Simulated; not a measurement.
# Density of states of amorphous SnO₂

Amorphous SnO₂. The cell has 72 atoms. It was melted and quenched with a classical force field, then relaxed with the functional used here. Computed with PBE (a plane-wave cutoff of 420 eV and the Γ point alone). The curves show what each element contributes.

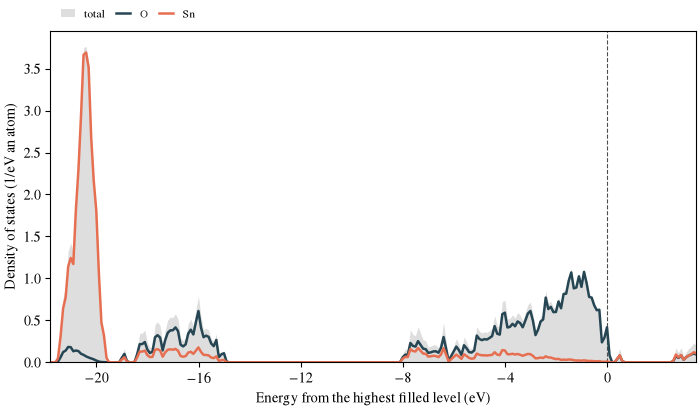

Filled and empty levels are 0.5 eV apart. Only the Γ point was run; other k-points may narrow this a little. The uppermost 1.5 eV of filled states are almost all O p. From −21.5 to −19.6 eV lie the Sn d states, 10 electrons an atom. The lone peak at 0.5 eV is a single level: the Γ point catches only the bottom of that band, and more k-points would fill the empty stretch above it. PBE as a rule gives too small a gap. Spin–orbit coupling is left out. This cell is one sample of the disorder; single levels at the edges of the gap, and with them its width, differ from sample to sample.

Cost of the run (SCF and DOS, PBE, SnO2, 72 atoms, k-mesh 1×1×1, cutoff 420 eV): 16 s of wall time on 4 threads of Intel Xeon Platinum 8488C (Sapphire Rapids), shared host.
